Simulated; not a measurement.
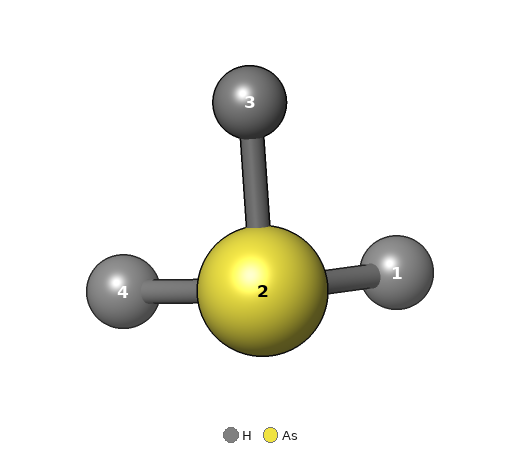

Atoms carry their numbers in the input. The geometry was computed by an optimisation with PBE0-D4/def2-TZVP.

Give these bond angles: H1–As2–H3.

```tsv
angle	degrees
H1–As2–H3	92.1
```

Time and hardware: a run of the PBE0-D4/def2-TZVP relaxation behind this (4 atoms in its input) took 1.2 s of wall time on 8 threads of Arm Neoverse V1. The host was shared, and the program was a development build.
